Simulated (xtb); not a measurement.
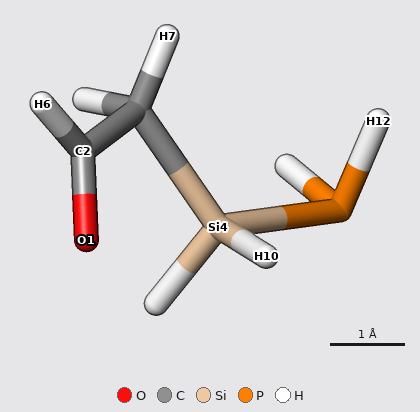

*The input geometry (stick view, seen at a tilt; atoms are numbered from 1 in the order of the input).*

**Frequency calculation of C$_{2}$H$_{7}$OPSi (part 1 of 2)**

- system: C$_{2}$H$_{7}$OPSi, SMILES O=CC[SiH2]P
- method: GFN1-xTB (xtb 6.7.1 later snapshot)

The geometry was optimised with GFN1-xTB.

Input (start.xyz)
```
12
C2H7OPSi
O     -1.60132500     1.60530300     0.14255800
C     -0.90401700     1.38138900     1.11561500
C      0.25979100     0.48860600     0.92007900
Si    -0.31600800    -0.24133000    -0.81042100
P      0.86188700    -1.95700200    -1.62005900
H     -1.15144000     1.80416400     2.10610200
H      0.48009100    -0.11861300     1.80202300
H      1.13974100     1.12830600     0.77852000
H     -0.19773500     0.79298500    -1.82136700
H     -1.67191200    -0.74237000    -0.68838500
H      2.14490700    -1.42434400    -1.47307000
H      0.95602000    -2.71710200    -0.45159500
```

File xcontrol
```
$chrg 0
$spin 0
$hess
   step=0.02
$end
```

Hardware: 1 thread of Arm Neoverse V2, 24 GiB of memory available, shared host.

Launched with:
```bash
xtb start.xyz --hess --gfn 1 --input xcontrol -P 1 | tee out.txt
```

The program's output
```
* xtb version 6.7.1
   ID    Z sym.   atoms
    1    8 O      1
    2    6 C      2, 3
    3   14 Si     4
    4   15 P      5
    5    1 H      6-12

           -------------------------------------------------
          |                Calculation Setup                |
           -------------------------------------------------

          program call               : xtb start.xyz --hess --gfn 1 --input xcontrol -P 1
          coordinate file            : start.xyz
          omp threads                :                     1

           -------------------------------------------------
          |                 G F N 1 - x T B                 |
           -------------------------------------------------

      * Hamiltonian:
        H0-scaling (s, p, d)           1.850000    2.250000    2.000000
        zeta-weighting                 0.000000
      * Dispersion:
        s8                             2.400000
        a1                             0.630000
        a2                             5.000000
        s9                             0.000000
      * Repulsion:
        kExp                           1.500000
        rExp                           1.000000
      * Coulomb:
        alpha                          2.000000
        third order                    atomic
        anisotropic                    false
      * Halogen bond correction:
        rad-scale                      1.300000
        damping                        0.440000

          ...................................................
          :                      SETUP                      :
          :.................................................:
          :  # basis functions                  46          :
          :  # atomic orbitals                  44          :
          :  # shells                           26          :
          :  # electrons                        30          :
          :  # halogen bonds                     0          :
          :  max. iterations                   250          :
          :  Hamiltonian                  GFN1-xTB          :
          :  restarted?                      false          :
          :  GBSA solvation                  false          :
          :  PC potential                    false          :
          :  electronic temp.          300.0000000     K    :
          :  accuracy                    1.0000000          :
          :  -> integral cutoff          0.2500000E+02      :
          :  -> integral neglect         0.1000000E-07      :
          :  -> SCF convergence          0.1000000E-05 Eh   :
          :  -> wf. convergence          0.2000000E-04 e    :
          :  Broyden damping             0.4000000          :
          :  net charge                          0          :
          :  unpaired electrons                  0          :
          ...................................................

 iter      E             dE          RMSdq      gap      omega  full diag
   1    -17.2246722 -0.172247E+02  0.674E+00    4.29       0.0  T
   2    -17.3227962 -0.981239E-01  0.400E+00    2.99       1.0  T
   3    -17.3193148  0.348133E-02  0.168E+00    2.14       1.0  T
   4    -17.3295002 -0.101854E-01  0.404E-01    2.54       1.0  T
   5    -17.3321509 -0.265070E-02  0.948E-02    2.36       1.0  T
   6    -17.3322570 -0.106066E-03  0.254E-02    2.44       1.1  T
   7    -17.3322622 -0.519934E-05  0.548E-03    2.44       5.3  T
   8    -17.3322623 -0.118214E-06  0.471E-03    2.44       6.1  T
   9    -17.3322625 -0.245299E-06  0.102E-03    2.44      28.3  T
  10    -17.3322625 -0.100120E-07  0.713E-05    2.44     404.6  T
  11    -17.3322625 -0.215437E-10  0.367E-05    2.44     786.6  T

   *** convergence criteria satisfied after 11 iterations ***

         #    Occupation            Energy/Eh            Energy/eV
      -------------------------------------------------------------
         1        2.0000           -0.8046081             -21.8945
       ...           ...                  ...                  ...
         9        2.0000           -0.5239590             -14.2576
        10        2.0000           -0.4964255             -13.5084
        11        2.0000           -0.4700375             -12.7904
        12        2.0000           -0.4631966             -12.6042
        13        2.0000           -0.4544426             -12.3660
        14        2.0000           -0.4391172             -11.9490
        15        2.0000           -0.3899986             -10.6124 (HOMO)
        16                         -0.3002372              -8.1699 (LUMO)
        17                         -0.1935553              -5.2669
        18                         -0.1880834              -5.1180
        19                         -0.1493096              -4.0629
        20                         -0.1390106              -3.7827
       ...                                ...                  ...
        44                          1.5123278              41.1525
      -------------------------------------------------------------
                  HL-Gap            0.0897613 Eh            2.4425 eV
             Fermi-level           -0.3451179 Eh           -9.3911 eV

 SCC (total)                   0 d,  0 h,  0 min,  0.009 sec
 SCC setup                      ...        0 min,  0.000 sec (  0.793%)
 Dispersion                     ...        0 min,  0.000 sec (  0.365%)
 classical contributions        ...        0 min,  0.000 sec (  0.090%)
 integral evaluation            ...        0 min,  0.002 sec ( 21.664%)
 iterations                     ...        0 min,  0.003 sec ( 36.269%)
 molecular gradient             ...        0 min,  0.003 sec ( 39.183%)
 printout                       ...        0 min,  0.000 sec (  1.535%)

         :::::::::::::::::::::::::::::::::::::::::::::::::::::
         ::                     SUMMARY                     ::
         :::::::::::::::::::::::::::::::::::::::::::::::::::::
         :: total energy             -17.181252186147 Eh    ::
         :: gradient norm              0.000072189652 Eh/a0 ::
         :: HOMO-LUMO gap              2.442530483085 eV    ::
         ::.................................................::
         :: SCC energy               -17.332262529304 Eh    ::
         :: -> electrostatic           0.043714117635 Eh    ::
         :: repulsion energy           0.155726592389 Eh    ::
         :: dispersion energy         -0.004716249232 Eh    ::
         :: halogen bond corr.         0.000000000000 Eh    ::
         :: add. restraining           0.000000000000 Eh    ::
         :: total charge              -0.000000000000 e     ::
         :::::::::::::::::::::::::::::::::::::::::::::::::::::

           -------------------------------------------------
          |                Numerical Hessian                |
           -------------------------------------------------
step length          :   0.02000
SCC accuracy         :   0.30000
Hessian scale factor :   1.00000
frozen atoms in %    :   0.00000    0
RMS gradient         :   0.00007
estimated CPU  time      0.01 min

writing file <hessian>, containing the non-mass-weighted Hessian matrix in atomic units (Eₕ/Bohr²).

 projected vibrational frequencies (cm⁻¹)
eigval :       -0.00    -0.00     0.00     0.00     0.00     0.00
eigval :       88.84   119.72   127.78   145.78   173.04   389.29
eigval :      439.36   515.26   552.97   568.82   621.74   699.44
eigval :      755.49   789.52   848.20   881.81   979.05  1075.11
eigval :     1147.48  1180.99  1354.35  1388.93  1702.32  2195.89
eigval :     2208.88  2246.33  2286.79  2891.96  2960.83  3012.54
           -------------------------------------------------
          |                Property Printout                |
           -------------------------------------------------

    * Orbital Energies and Occupations

         #    Occupation            Energy/Eh            Energy/eV
      -------------------------------------------------------------
         1        2.0000           -0.8046079             -21.8945
       ...           ...                  ...                  ...
         3        2.0000           -0.6754267             -18.3793
         4        2.0000           -0.6520472             -17.7431
         5        2.0000           -0.6048135             -16.4578
         6        2.0000           -0.6000901             -16.3293
         7        2.0000           -0.5809079             -15.8073
         8        2.0000           -0.5621959             -15.2981
         9        2.0000           -0.5239591             -14.2577
        10        2.0000           -0.4964255             -13.5084
        11        2.0000           -0.4700376             -12.7904
        12        2.0000           -0.4631966             -12.6042
        13        2.0000           -0.4544426             -12.3660
        14        2.0000           -0.4391172             -11.9490
        15        2.0000           -0.3899987             -10.6124 (HOMO)
        16                         -0.3002368              -8.1699 (LUMO)
        17                         -0.1935554              -5.2669
        18                         -0.1880835              -5.1180
        19                         -0.1493097              -4.0629
        20                         -0.1390107              -3.7827
        21                         -0.1248215              -3.3966
        22                         -0.1176220              -3.2007
        23                         -0.0954298              -2.5968
        24                         -0.0832346              -2.2649
        25                         -0.0751342              -2.0445
        26                         -0.0614302              -1.6716
       ...                                ...                  ...
        44                          1.5123278              41.1525
      -------------------------------------------------------------
                  HL-Gap            0.0897619 Eh            2.4425 eV
             Fermi-level           -0.3451177 Eh           -9.3911 eV

  Mulliken/CM5 charges         n(s)   n(p)   n(d)
     1     -0.43503 -0.49486   1.717  4.718  0.000
     2      0.40531  0.39286   1.058  2.537  0.000
     3     -0.20852 -0.27561   1.050  3.158  0.000
     4      0.23358  0.00696   1.264  1.835  0.667
     5     -0.08609 -0.25473   1.732  3.306  0.048
     6      0.02364  0.08467   0.976  0.000  0.000
     7      0.04803  0.10336   0.952  0.000  0.000
     8      0.07651  0.13488   0.923  0.000  0.000
     9     -0.05899  0.03361   1.059  0.000  0.000
    10     -0.05842  0.03494   1.058  0.000  0.000
    11      0.03053  0.11750   0.969  0.000  0.000
    12      0.02945  0.11642   0.971  0.000  0.000

Wiberg/Mayer (AO) data.
largest (>0.10) Wiberg bond orders for each atom

 ---------------------------------------------------------------------------
     #   Z sym  total        # sym  WBO       # sym  WBO       # sym  WBO
```
